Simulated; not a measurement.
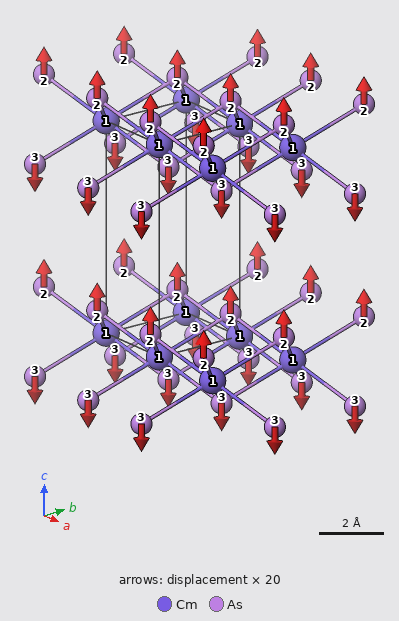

A relaxation of solid CmAs2 (built on the CdI2 type). The starting structure is drawn; red arrows show the displacements (the part carried along by the change of the cell is left out), magnified 20 times.

A ball-and-stick model of the cell of the calculation, repeated 2 × 1 × 1 with one cell outlined, seen slightly off an axis.

Case: volume 35.557 Å^3/atom.

These are results of DFT PBEsol, scalar-relativistic, plane waves, PAW, not measurements.

Input file:
```yaml
crystal:
  lattice:
    - [4.2435977067, -1.0e-10, 0.0]
    - [-2.1217988533, 3.6750634175, 0.0]
    - [0.0, 0.0, 6.8397897043]
  atoms:
    - { symbol: Cm, position: [0.0, 0.0, 0.0], spin: 6.78 }
    - { symbol: As, position: [0.3333333333, 0.6666666667, 0.1761009457] }
    - { symbol: As, position: [0.6666666667, 0.3333333333, 0.8238990543] }
basis:
  ecutwfc: 420
  ecutrho_ratio: 4
kpoints:
  mp_grid: { grid: [8, 8, 6] }
hamiltonian:
  xc: pbesol
scf:
  occupations: { method: gaussian, width: 0.05 }
output:
  forces: true
  stress: true
  eigenvalues: true
  populations: true
magnetization:
  spin_polarized: true
relax:
  f_tol: 0.04
  max_steps: 40
  cell: { stress_tol: 0.4, fix: [volume] }
```

### Which element moves most?

Arsenic: up to 0.046 Å, against 0.000 Å for curium.

### What did the optimiser do to the structure, and how much energy did it gain?

After 4 accepted moves (5 points after the start) the energy has fallen by 15.5 meV per atom. The largest force component goes from 0.3 to 0.035 eV/Å. The pressure goes from 1.52 to −0.75 GPa. The SCF was repeated once at an unchanged geometry on a basis and grid sized afresh for the cell, which shifted the energy by 0.1 meV per atom at most. The largest moves relative to the cell, 0.046 Å, are those of As2 and As3. As3 goes along −c. Cm stays in place. The drawn cell changes at constant volume: a = b 4.244 → 4.377 Å (+3.1 %), c 6.840 → 6.431 Å (−6.0 %). Some distances before and after: Cm1–As2 2.730 → 2.788 Å. The space group stays P-3m1 (No. 164). The run may lie on a higher electronic state than the lowest, so the end point isn't shown to be the ground-state structure. The run took about 4 core-minutes on a shared host.
